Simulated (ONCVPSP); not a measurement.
**Pseudopotential generation, with input and output: Pd**

System: palladium (Pd, Z = 46), core [Ar] 3d10, reference valence 4s2 4p6 4d9 (an ion of charge +1), valence charge 18.
Method: ONCV potential, LDA (Perdew-Wang 92), fully relativistic, made with ONCVPSP 4.0.1.

## Results in brief

- outcome: generated
- cutoffs needed: 46 Ha and 55 Ha (the cutoffs at which the residual kinetic energy of the hardest occupied pseudo-wave falls to 1 and 0.1 mHa per electron)
- ghost test: no bound ghost flagged; GHOST(+) flagged for s at 245.7 eV
- largest excitation error: +11 meV (all-electron minus pseudo) for 4s2 4p6 4d7, out of 4 test configurations
- range over which the phases arctan(r R′/R) at the test radius agree within 0.05 rad (a looser test near the poles than one of phase shifts): s: over the whole range computed; p3/2: over the whole range computed; p1/2: over the whole range computed; d5/2: up to about 4.6 Ha; d3/2: up to about 4.6 Ha; f7/2: not judged, local potential alone; f5/2: not judged, local potential alone
- hardware: 1 CPU thread, shared host
- wall time: 6.1 s

## Notes

Warnings of the program, in the generation or the tests: wellstate: negative energy specified for n= 5 l= 1.

## Input
```
# ATOM AND REFERENCE CONFIGURATION
# atsym  z   nc   nv     iexc    psfile
  Pd 46.00    6    3  -001012      upf
#
#   n    l    f
    1    0    2.00
    2    0    2.00
    2    1    6.00
    3    0    2.00
    3    1    6.00
    3    2   10.00
    4    0    2.00
    4    1    6.00
    4    2    9.00
#
# PSEUDOPOTENTIAL AND OPTIMIZATION
# lmax
    2
#
#   l,   rc,      ep,       ncon, nbas, qcut
    0    1.35    0.00    4    8    9.20
    1    1.25    0.00    4    7   12.10
    2    1.35    0.00    4    8    8.40
#
# LOCAL POTENTIAL
# lloc, lpopt,  rc(5),   dvloc0
    4    5    0.90    4.00
#
# VANDERBILT-KLEINMAN-BYLANDER PROJECTORs
# l, nproj, debl
    0    2    5.50
    1    2    2.00
    2    1    2.00
#
# MODEL CORE CHARGE
# icmod, fcfact, rcfact
    0    0.00    0.00
#
# LOG DERIVATIVE ANALYSIS
# epsh1, epsh2, depsh
   -5.00    5.00    0.04
#
# OUTPUT GRID
# rlmax, drl
    6.00    0.01
#
# TEST CONFIGURATIONS
# ncnf
    4
# nvcnf
#   n    l    f
    3
    4    0    2.00
    4    1    6.00
    4    2   10.00
#
    3
    4    0    2.00
    4    1    6.00
    4    2    8.00
#
    3
    4    0    2.00
    4    1    6.00
    4    2    7.00
#
    4
    4    0    2.00
    4    1    6.00
    4    2    9.00
    5    1    1.00
#
```

Launched with:
```bash
oncvpspr.x < Pd.dat > Pd.out
```

## Output (extracts)
```
ONCVPSP  (Optimized Norm-Conservinng Vanderbilt PSeudopotential)
relativistic version 4.0.1

#   n    l    f        energy (Ha)
    1    0    2.00    -8.8688897D+02
    2    0    2.00    -1.2984608D+02
    2    1    6.00    -1.1469617D+02    -1.2054499D+02
    3    0    2.00    -2.3736650D+01
    3    1    6.00    -1.9042042D+01    -2.0061709D+01
    3    2   10.00    -1.2305730D+01    -1.2509257D+01
    4    0    2.00    -3.5549542D+00
    4    1    6.00    -2.2488944D+00    -2.4151127D+00
    4    2    9.00    -5.4004260D-01    -5.5783023D-01

Reference configufation results
  iterations    22
  all-electron total energy (Ha)   -5.04183533D+03

Begin loop to  construct optimized pseudo wave functions
and semi-local pseudopoentials for all angular momenta

   Wellstate for l =  0  n =  6 kap= -1
     eigenvalue =   1.9450
     asymptotic potential =   2.4450
     half-point radius =  2.5940

Calculating optimized projector #   1

 for l=   0

    Fraction of norm inside rc  0.889942
    Optimizing pswf for qcut=   9.20 a_B^-1,  ecut=  42.36 Ha
    Residual kinetic energy error=  4.64D-06 Ha

    Energy error per electron        Cutoff
         Ha          eV             Ha
         0.01000     0.27211       25.36
         0.00100     0.02721       31.80
         0.00010     0.00272       36.60
         0.00001     0.00027       41.17

Calculating optimized projector #   2

 for l=   0

    Fraction of norm inside rc  0.057300
    Optimizing pswf for qcut=   9.20 a_B^-1,  ecut=  42.36 Ha
    Residual kinetic energy error=  9.16D-06 Ha

    Energy error per electron        Cutoff
         Ha          eV             Ha
         0.01000     0.27211       23.45
         0.00100     0.02721       31.36
         0.00010     0.00272       37.08
         0.00001     0.00027       43.22

WARNING wellstate: negative energy specified for n= 5 l=  1
WARNING scattering state with energy  0.25000000
WARNING will be used for the first projector

   Wellstate for l =  1  n =  5 kap= -2
     eigenvalue =   0.2500
     asymptotic potential =   0.7500
     half-point radius =  2.4068

Calculating optimized projector #   1

 for l=   1

    Fraction of norm inside rc  0.734571
    Optimizing pswf for qcut=  12.09 a_B^-1,  ecut=  73.11 Ha
    Residual kinetic energy error=  1.84D-07 Ha

    Energy error per electron        Cutoff
         Ha          eV             Ha
         0.01000     0.27211       34.02
         0.00100     0.02721       45.51
         0.00010     0.00272       54.21
         0.00001     0.00027       61.24

Calculating optimized projector #   2

 for l=   1

    Fraction of norm inside rc  0.071783
    Optimizing pswf for qcut=  12.09 a_B^-1,  ecut=  73.11 Ha
    Residual kinetic energy error=  3.10D-08 Ha

    Energy error per electron        Cutoff
         Ha          eV             Ha
         0.01000     0.27211       25.14
         0.00100     0.02721       40.41
         0.00010     0.00272       50.50
         0.00001     0.00027       58.82

   Wellstate for l =  1  n =  5 kap=  1
     eigenvalue =  -0.4151

Calculating optimized projector #   1

 for l=   1

    Fraction of norm inside rc  0.763888
    Optimizing pswf for qcut=  12.09 a_B^-1,  ecut=  73.11 Ha
    Residual kinetic energy error=  2.11D-07 Ha

    Energy error per electron        Cutoff
         Ha          eV             Ha
         0.01000     0.27211       34.07
         0.00100     0.02721       45.79
         0.00010     0.00272       54.64
         0.00001     0.00027       61.59

Calculating optimized projector #   2

 for l=   1

    Fraction of norm inside rc  0.070599
    Optimizing pswf for qcut=  12.09 a_B^-1,  ecut=  73.11 Ha
    Residual kinetic energy error=  5.09D-08 Ha

    Energy error per electron        Cutoff
         Ha          eV             Ha
         0.01000     0.27211       24.67
         0.00100     0.02721       41.03
         0.00010     0.00272       51.41
         0.00001     0.00027       59.93

Calculating optimized projector #   1

 for l=   2

    Fraction of norm inside rc  0.505812
    Optimizing pswf for qcut=   8.40 a_B^-1,  ecut=  35.27 Ha
    Residual kinetic energy error=  9.34D-05 Ha

    Energy error per electron        Cutoff
         Ha          eV             Ha
         0.01000     0.27211       23.03
         0.00100     0.02721       29.39
         0.00010     0.00272       35.25
         0.00001     0.00027      108.37

Calculating optimized projector #   1

 for l=   2

    Fraction of norm inside rc  0.518628
    Optimizing pswf for qcut=   8.40 a_B^-1,  ecut=  35.27 Ha
    Residual kinetic energy error=  1.09D-04 Ha

    Energy error per electron        Cutoff
         Ha          eV             Ha
         0.01000     0.27211       23.40
         0.00100     0.02721       29.72
         0.00010     0.00272       35.67
         0.00001     0.00027      112.35

Construct Vanderbilt / Kleinmman-Bylander projectors

B matrix Hermiticity error, ll=  0  kap= -1
   1   2   -7.9350D-04

  Orthonormal projector coefficients  1.8945E+01  2.3323E+00

B matrix Hermiticity error, ll=  1  kap= -2
   1   2    3.8308D-04

  Orthonormal projector coefficients  1.2947E+01  1.4658E+00

B matrix Hermiticity error, ll=  1  kap=  1
   1   2    4.1872D-04

  Orthonormal projector coefficients  1.2918E+01  1.5820E+00

 Orthonormal scalar projector coefficients, l =  1
  1.2927E+01  1.5108E+00  3.6450E-03  5.5563E-05

 Orthonormal spin-orbit projector coefficients, l =  1
 -5.3908E-01  4.3708E-01  4.5236E-02 -1.4844E-03

 Orthonormal scalar projector coefficients, l =  2
  2.7830E+00  3.6395E-04

 Orthonormal spin-orbit projector coefficients, l =  2
  3.1360E-02 -2.1533E-02

Pseudoatom total energy -127.172374

Diagnostic tests using Vanderbilt-Kleinman-Bylander pseudopotentials
  relativistic with J = L +/- 1/2 projectors

   l  kap   rcore       rmatch      e in        delta e    norm test   slope test

   0  -1   1.3516130   1.3926509  -3.5549542  -0.0000029   1.0001900   1.0001916
   0  -1   1.3516130   1.3926509   1.9450458   0.0001136   1.0004324   1.0004324

   1  -2   1.2504854   1.2884528  -2.2488944  -0.0000275   1.0001707   1.0002111
   1   1   1.2504854   1.2884528  -2.4151127  -0.0000038   1.0001851   1.0001932
   1  -2   1.2504854   1.2884528   0.2500000   0.0000151   1.0004399   1.0004399
   1   1   1.2504854   1.2884528   0.2222222   0.0000216   1.0004545   1.0004545

   2  -3   1.3516130   1.3926509  -0.5400426  -0.0000124   0.9999988   1.0000462
   2   2   1.3516130   1.3926509  -0.5578302   0.0000219   1.0000084   0.9999630

Diagnostic tests using Vanderbilt-Kleinman-Bylander pseudopotentials
  relativistic with scalar and spin-orbit non-local projectors

   l  kap   rcore       rmatch      e in        delta e    norm test   slope test

   0  -1   1.3516130   1.3926509  -3.5549542  -0.0000029   1.0001900   1.0001916
   0  -1   1.3516130   1.3926509   1.9450458   0.0001136   1.0004324   1.0004324

   1  -2   1.2504854   1.2884528  -2.2488944  -0.0005643   1.0001721   0.9999198
   1   1   1.2504854   1.2884528  -2.4151127  -0.0005354   1.0001837   0.9999404
   1  -2   1.2504854   1.2884528   0.2500000  -0.0003516   1.0003504   1.0003504
   1   1   1.2504854   1.2884528   0.2222222  -0.0002602   1.0003651   1.0003651

   2  -3   1.3516130   1.3926509  -0.5400426  -0.0000499   0.9999966   0.9999276
   2   2   1.3516130   1.3926509  -0.5578302  -0.0000169   1.0000071   0.9998507

Ghost test for J = L + 1/2

 Testing for bound ghosts
   n   l    E NL Schr. Eq   E Basis Diag.   E Cutoff

   1   0       -3.554957       -3.554952    144.33

   2   1       -2.248922       -2.248712    142.48

   3   2       -0.540055       -0.530924    141.02

 Testing for highly-localized positive-energy ghosts
       l    <radius>/rc     E Basis Diag.   E Cutoff

       0        0.367205        9.030644    144.33  WARNING - GHOST(+)

Ghost test for J = L - 1/2

 Testing for bound ghosts
   n   l    E NL Schr. Eq   E Basis Diag.   E Cutoff

   1   0       -3.554957       -3.554952    144.33

   2   1       -2.415117       -2.414981    142.48

   3   2       -0.557808       -0.549485    141.02

 Testing for highly-localized positive-energy ghosts
       l    <radius>/rc     E Basis Diag.   E Cutoff

       0        0.367205        9.030644    144.33  WARNING - GHOST(+)

Test configuration 0

   n   l kap    f        eae           eps        diff
   1   0  -1  2.0000 -886.88896992
   2   0  -1  2.0000 -129.84607670
   2   1  -2  4.0000 -114.69617195
   2   1   1  2.0000 -120.54499042
   3   0  -1  2.0000  -23.73664991
   3   1  -2  4.0000  -19.04204154
   3   1   1  2.0000  -20.06170867
   3   2  -3  6.0000  -12.30572982
   3   2   2  4.0000  -12.50925670
   4   0  -1  2.0000   -3.55495419   -3.55495708   -2.89E-06
   4   1  -2  4.0000   -2.24889444   -2.24892193   -2.75E-05
   4   1   1  2.0000   -2.41511274   -2.41511659   -3.84E-06
   4   2  -3  5.4000   -0.54004260   -0.54005501   -1.24E-05
   4   2   2  3.6000   -0.55783023   -0.55780829    2.19E-05

    Total energies and differences
      AE_ref= -5.04183533E+03  AE_tst= -5.04183533E+03  dif=  0.00E+00
      PS_ref= -1.27172374E+02  PS_tst= -1.27172374E+02  dif= -5.68E-14
      PSP excitation error=  5.68E-14

Test configuration 1

   n   l kap    f        eae           eps        diff
   1   0  -1  2.0000 -886.47189619
   2   0  -1  2.0000 -129.42683161
   2   1  -2  4.0000 -114.27713379
   2   1   1  2.0000 -120.12602020
   3   0  -1  2.0000  -23.31704543
   3   1  -2  4.0000  -18.62243425
   3   1   1  2.0000  -19.64212164
   3   2  -3  6.0000  -11.88603409
   3   2   2  4.0000  -12.08956527
   4   0  -1  2.0000   -3.13796237   -3.13815167   -1.89E-04
   4   1  -2  4.0000   -1.83521208   -1.83533351   -1.21E-04
   4   1   1  2.0000   -2.00044296   -2.00056332   -1.20E-04
   4   2  -3  6.0000   -0.15216585   -0.15220518   -3.93E-05
   4   2   2  4.0000   -0.16829637   -0.16830687   -1.05E-05

    Total energies and differences
      AE_ref= -5.04183533E+03  AE_tst= -5.04218047E+03  dif= -3.45E-01
      PS_ref= -1.27172374E+02  PS_tst= -1.27517530E+02  dif= -3.45E-01
      PSP excitation error=  1.90E-05

Test configuration 2

   n   l kap    f        eae           eps        diff
   1   0  -1  2.0000 -887.40501310
   2   0  -1  2.0000 -130.36637192
   2   1  -2  4.0000 -115.21615810
   2   1   1  2.0000 -121.06486903
   3   0  -1  2.0000  -24.25453192
   3   1  -2  4.0000  -19.55988861
   3   1   1  2.0000  -20.57965097
   3   2  -3  6.0000  -12.82411405
   3   2   2  4.0000  -13.02767823
   4   0  -1  2.0000   -4.06053986   -4.06020477    3.35E-04
   4   1  -2  4.0000   -2.74778018   -2.74754392    2.36E-04
   4   1   1  2.0000   -2.91599830   -2.91570153    2.97E-04
   4   2  -3  4.8000   -1.00555168   -1.00541402    1.38E-04
   4   2   2  3.2000   -1.02508962   -1.02490532    1.84E-04

    Total energies and differences
      AE_ref= -5.04183533E+03  AE_tst= -5.04106054E+03  dif=  7.75E-01
      PS_ref= -1.27172374E+02  PS_tst= -1.26397648E+02  dif=  7.75E-01
      PSP excitation error=  6.33E-05

Test configuration 3

   n   l kap    f        eae           eps        diff
   1   0  -1  2.0000 -888.00060269
   2   0  -1  2.0000 -130.96807590
   2   1  -2  4.0000 -115.81750428
   2   1   1  2.0000 -121.66608347
   3   0  -1  2.0000  -24.84997980
   3   1  -2  4.0000  -20.15525007
   3   1   1  2.0000  -21.17526985
   3   2  -3  6.0000  -13.42057297
   3   2   2  4.0000  -13.62423165
   4   0  -1  2.0000   -4.63178864   -4.63088298    9.06E-04
   4   1  -2  4.0000   -3.30924076   -3.30844715    7.94E-04
   4   1   1  2.0000   -3.48039492   -3.47949216    9.03E-04
   4   2  -3  4.2000   -1.52964958   -1.52910459    5.45E-04
   4   2   2  2.8000   -1.55100447   -1.55039079    6.14E-04

    Total energies and differences
      AE_ref= -5.04183533E+03  AE_tst= -5.03978914E+03  dif=  2.05E+00
      PS_ref= -1.27172374E+02  PS_tst= -1.25126583E+02  dif=  2.05E+00
      PSP excitation error=  3.99E-04

Test configuration 4

   n   l kap    f        eae           eps        diff
   1   0  -1  2.0000 -886.66149548
   2   0  -1  2.0000 -129.62072868
   2   1  -2  4.0000 -114.47064563
   2   1   1  2.0000 -120.31940449
   3   0  -1  2.0000  -23.51084160
   3   1  -2  4.0000  -18.81622265
   3   1   1  2.0000  -19.83590431
   3   2  -3  6.0000  -12.08008870
   3   2   2  4.0000  -12.28362300
   4   0  -1  2.0000   -3.32746577   -3.32743212    3.37E-05
   4   1  -2  4.0000   -2.02071651   -2.02073209   -1.56E-05
   4   1   1  2.0000   -2.18713457   -2.18711804    1.65E-05
   4   2  -3  5.4000   -0.31256530   -0.31257810   -1.28E-05
   4   2   2  3.6000   -0.33018962   -0.33016669    2.29E-05
   5   1  -2  0.6667   -0.06673434   -0.06673394    4.01E-07
   5   1   1  0.3333   -0.07243428   -0.07243042    3.87E-06

    Total energies and differences
      AE_ref= -5.04183533E+03  AE_tst= -5.04198496E+03  dif= -1.50E-01
      PS_ref= -1.27172374E+02  PS_tst= -1.27322003E+02  dif= -1.50E-01
      PSP excitation error= -3.30E-06
```

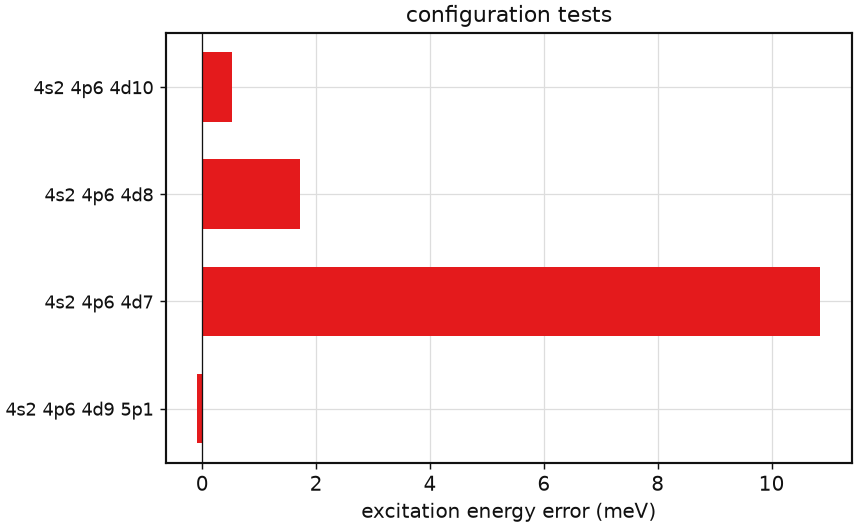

Fig. 1: Errors, all-electron minus pseudo, of the energies of valence configurations relative to the unpolarised reference 4s2 4p6 4d9.

- Worst configuration: 4s2 4p6 4d7 (charge +3): the error is +11 meV on an all-electron energy of +55.68 eV relative to the reference, or 0.019 %.
- Errors in meV: 4s2 4p6 4d10: +0.5; 4s2 4p6 4d8: +1.7; 4s2 4p6 4d7: +11; 4s2 4p6 4d9 5p1: -0.1.

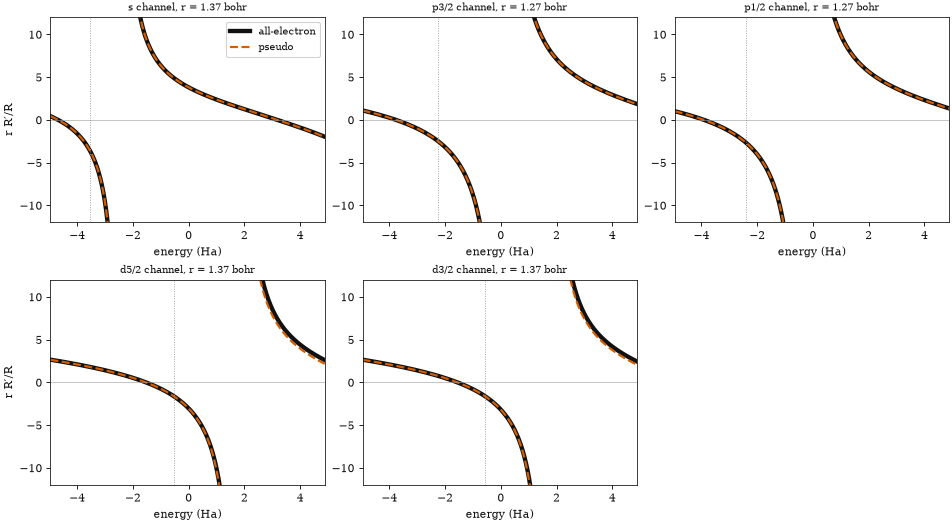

Fig. 2: Logarithmic derivatives r R′/R at the test radius against energy, all-electron atom (solid) and pseudo-atom (dashed). Here R(r) is the radial function. The dotted line marks the reference energy of the channel. Not drawn: f7/2: not judged; f5/2: not judged.

- Zeros of the logarithmic derivative: s: all-electron -4.7 and 3.2 Ha, pseudo -4.7 and 3.2 Ha; p3/2: all-electron -3.8 Ha, pseudo -3.8 Ha; p1/2: all-electron -3.9 Ha, pseudo -3.9 Ha; d5/2: all-electron -1.5 Ha, pseudo -1.5 Ha; d3/2: all-electron -1.6 Ha, pseudo -1.6 Ha.
- Ghost states: the plot shows none: pseudo and all-electron curves have the same branches in all channels drawn. The separate test gives: no bound ghost flagged; GHOST(+) flagged for s at 245.7 eV.

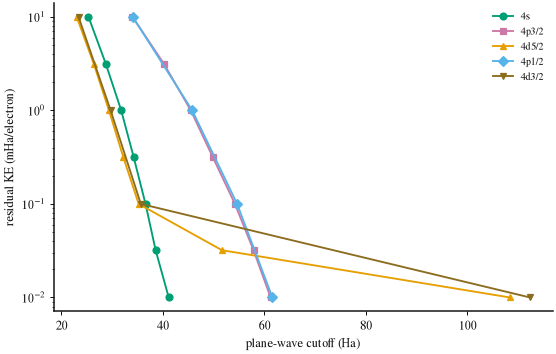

Fig. 3: Residual kinetic energy of the pseudo-waves (the first of each channel, and further valence shells) beyond the plane-wave cutoff, as the generator prints it.

- Cutoffs for 1 mHa per electron: 4p1/2: 46 Ha; 4p3/2: 46 Ha; 4s: 32 Ha; 4d3/2: 30 Ha; 4d5/2: 29 Ha.
- Cutoffs for the occupied states: 46 Ha for 1 mHa and 55 Ha for 0.1 mHa per electron. The first is set by 4p1/2.
